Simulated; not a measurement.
# The band structure of puckered SnSe 3 layers

Puckered SnSe 3 layers, with a = 4.249 Å and b = 4.237 Å in the plane. These bands were computed with PBE (a plane-wave cutoff of 420 eV and 10 × 10 × 1 k-points). Zero is the top of the valence band.

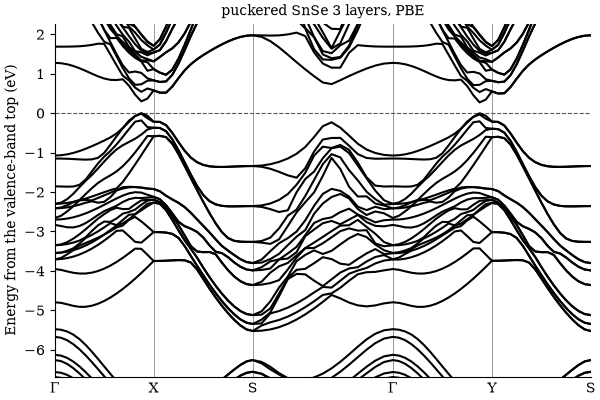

Along this path the valence-band top lies between X and Γ (about 12 % of the way from X) and the conduction-band bottom between Y and Γ (about 13 % of the way from Y). The gap is 0.27 eV, only 2 meV less than the smallest vertical one. Another maximum, between Y and Γ (about 13 % of the way from Y), lies only 2 meV lower. Spin–orbit coupling is left out.

| point | highest filled (eV) | lowest empty (eV) | difference (eV) |
| --- | --- | --- | --- |
| Γ | −1.07 | 1.28 | 2.35 |
| X | −0.22 | 0.58 | 0.80 |
| S | −1.34 | 1.97 | 3.31 |
| Y | −0.21 | 0.55 | 0.77 |

The run (SCF, bands and DOS, PBE-D3(BJ), SnSe, 12 atoms, k-mesh 10×10×1, cutoff 420 eV) took 4 min on 4 threads of Arm Neoverse V1, shared host.
